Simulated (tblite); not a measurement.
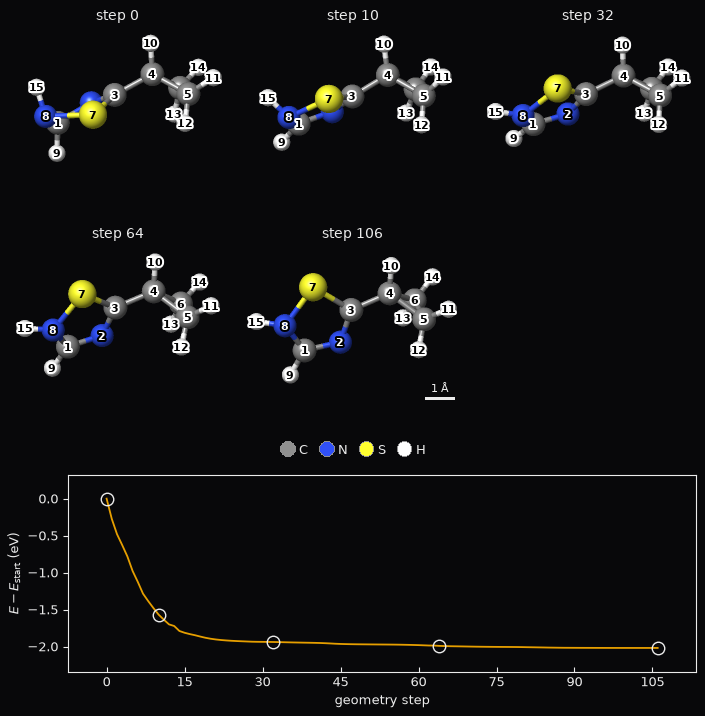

Frames of a relaxation of C₅H₇N₂S (multiplicity 2), marked on the history of the run. The picture is a ball-and-stick view, seen from a free direction.

Method: tblite, GFN2-xTB geometry optimisation, gas phase. 

> What happens along the run?

After 106 geometry steps the energy has fallen by 2.019 eV. The atom that moves furthest after the best rigid fit is S7 (1.73 Å). Largest moves by element: S 1.73 Å, N 1.02 Å, H 0.84 Å, C 0.64 Å. Near-neighbour distances that change, for instance: C1–N2 1.396 → 1.296 Å, S7–N8 1.805 → 1.711 Å, N2–C3 1.250 → 1.308 Å, C1–N8 1.448 → 1.392 Å. Bond angles that change, for instance: S7–N8–H15 102.1° → 118.3°, C1–N8–S7 96.9° → 110.5°, C1–N8–H15 108.0° → 121.6°. Groups turn about C3–C4 by about 80°. From step 0 to 10: H9 moves most (0.59 Å), energy −1.569 eV. From step 10 to 32: H15 moves most (0.56 Å), energy −0.370 eV. From step 32 to 64: H9 moves most (0.55 Å), energy −0.053 eV. From step 64 to 106: H15 moves most (0.46 Å), energy −0.028 eV.

```csv
step,"E − E(0), eV"
0,0.0000
1,-0.2749
2,-0.4803
3,-0.6282
4,-0.7826
5,-0.9783
6,-1.1261
7,-1.2850
8,-1.3856
9,-1.4797
10,-1.5685
15,-1.8142
20,-1.8949
25,-1.9261
30,-1.9372
35,-1.9437
40,-1.9506
45,-1.9654
50,-1.9711
55,-1.9741
61,-1.9838
66,-1.9961
71,-2.0021
76,-2.0057
81,-2.0095
86,-2.0154
91,-2.0181
96,-2.0191
101,-2.0193
106,-2.0194
```

The GFN2-xTB geometry optimisation behind this (15 atoms in its input) took 0.79 s (wall time) on one thread of Intel Xeon at 2.6 GHz, with a peak memory of 0.18 GiB. The host was shared with other jobs, which can slow a run.
